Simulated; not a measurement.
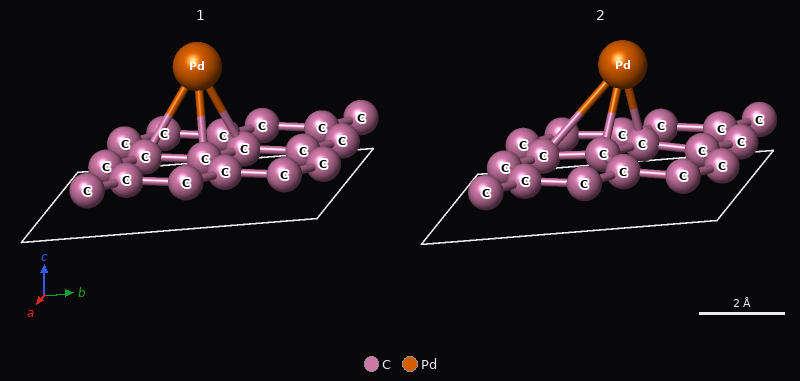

Two geometries of a slab of composition PdC$_{18}$, drawn at one scale. One is the start of a relaxation, the other its converged end. The picture is a ball-and-stick view of the cell of the calculation, outlined in the plane, without the vacuum (origin shifted), seen slightly off an axis.

Method: DFT PBE, scalar-relativistic, plane waves, PAW. Set-up: plane-wave cutoff 420 eV; k-point mesh 2 × 2 × 1; occupations gaussian; smearing width 0.05 eV; no spin polarisation; atoms relaxed in a fixed cell; force threshold 0.03 eV/Å; at most 60 steps.

**Which geometry has the lower energy?**

Structure 2 is the relaxed one. It is Pd on graphene monolayer, set down by a guess. The run was meant to prepare an end point of a later path (adatom hop) calculation, from a guessed geometry; whether the relaxed structure still is that end point isn't judged here. The atom that moves furthest relative to the structure's centre is the Pd atom (0.60 Å within the plane). Largest moves by element: Pd 0.60 Å, C 0.13 Å. The lattice vectors keep their values. Near-neighbour distances that change, for instance: C–Pd 2.469 → 2.865 Å, C–Pd 2.445 → 2.163 Å, C–Pd 2.194 → 2.164 Å, C–C 1.424 → 1.442 Å. Among the angles between lasting bonds that change: C–C–Pd 83.1° → 103.5°, C–C–Pd 82.1° → 70.5°, C–C–Pd 93.4° → 103.5°. Over 9 accepted moves (12 points after the start) the energy falls by 0.147 eV per cell of the calculation. Largest force component: 0.72 eV/Å at the start, 0.021 eV/Å at the end. The line search rejected the trial steps at points 3, 8, 11 of the run, counted from 0. The forces were under the threshold at step 10 (counted from 0), but the run went on from there. Cost: 97 s on 1 thread of AMD EPYC 7R43 64-Core Processor (Zen 3), with other jobs on the host, peak memory 0.69 GiB.

Limits of the set-up: the periodic images lie only 7.4 Å apart, so the values are limited by the cell's size.
